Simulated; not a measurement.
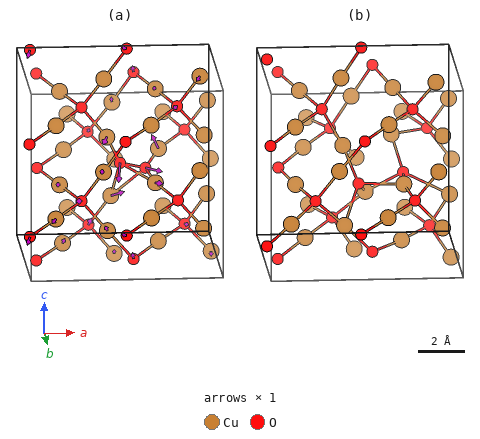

The structure of a defect cell of composition Cu32O17 before (left) and after (right) a relaxation, at one scale. The purple arrows give the displacements, at their true length.

A ball-and-stick model of the cell of the calculation (origin shifted), seen from a free direction.

The atoms of the start lie slightly off their symmetric places, so part of the fall in energy undoes that.

Level of theory: DFT, PBEsol, PAW, plane waves. Settings: plane-wave cutoff 420 eV; k-point mesh 1 × 1 × 1; mesh shifted by (0.25, 0.25, 0.25); collinear spin; atoms relaxed in a fixed cell; force threshold 0.03 eV/Å; at most 80 steps.

Question: What changed between the two?

Answer: Over 13 geometry steps the energy falls by 16.223 eV per cell of the calculation. Largest force component: 35 eV/Å at the start, 0.028 eV/Å at the end. An O atom moves most: 1.00 Å roughly along [0 −1 −3]. Largest moves by element: O 1.00 Å, Cu 0.74 Å. The cell stays as it was. Among the contacts that change: Cu–O 3.249 → 2.125 Å, O–O 1.474 → 2.591 Å, Cu–O 2.915 → 2.256 Å, Cu–O 1.265 → 1.872 Å. New bonds form, among them: Cu–O (2.92 → 2.26 Å), Cu–O (3.25 → 2.13 Å). Bond angles that change, for instance: O–Cu–O 164.0° → 96.3°, O–Cu–O 155.9° → 104.3°, O–Cu–O 156.5° → 109.6°. The program noted that the starting moments weren't kept. The run may lie on a higher electronic state than the lowest, so the end point isn't shown to be the ground-state structure.

Limits of the set-up: the periodic images lie only 8.4 Å apart, so the values are limited by the cell's size.

Cost: the PBEsol relaxation behind this (49 atoms in its input) needed 18 s (wall time) on one NVIDIA GB200 GPU, with 8 threads of Arm Neoverse V2. Command: `dft run in.yaml --threads 8 --pin off --max-ram 118750MiB --runs-dir r --events-out ev --progress --plain --backend cuda --devices 0, --max-vram 170GiB`. The host was shared, and the program was a development build.
